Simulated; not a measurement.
# States layer by layer in 1T-ZnBr₂ under 2H-WSe₂

The density of states of 1T-ZnBr₂ under 2H-WSe₂, projected onto the atoms of each layer (RPBE-D3(BJ), 18 × 18 k-points in the plane). Symbols along the top name the layers, the dashed line is the valence edge. The brightest or darkest 1 % of values share one colour.

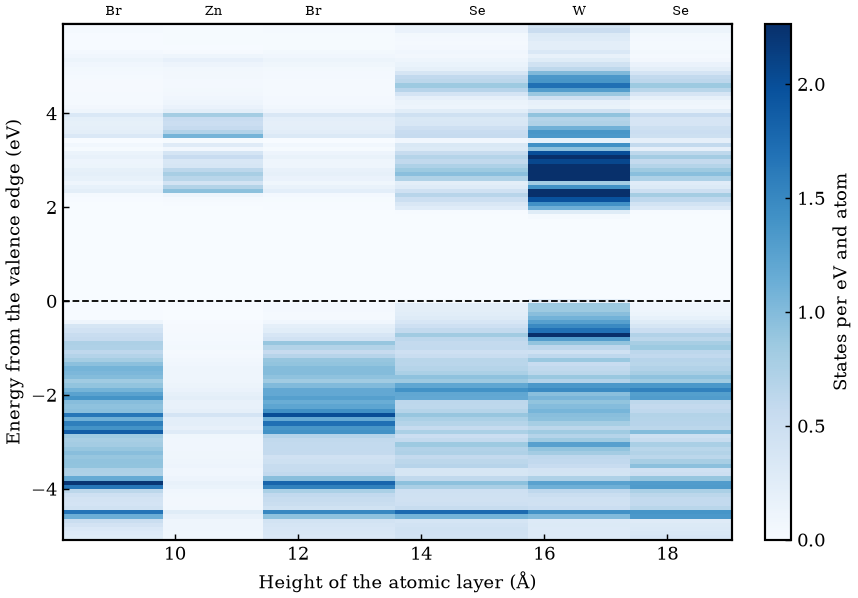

The lower sheet, 1T-ZnBr₂, has hardly any states from −0.5 to 2.3 eV, the upper one, 2H-WSe₂, from −0.1 to 2.0 eV. The gap of 2H-WSe₂ lies inside that of 1T-ZnBr₂, so electrons and holes both gather in 2H-WSe₂: a straddling (type-I) alignment. Spin–orbit coupling is left out. Both sheets share one cell in the plane, so at least one of them is strained.

Values given without a source come from calculations.

Measured cost: 40 s on 4 threads of Arm Neoverse V1, shared host (SCF, bands and DOS, RPBE-D3(BJ), ZnWSe2Br2, 6 atoms, k-mesh 18×18×1, cutoff 420 eV).
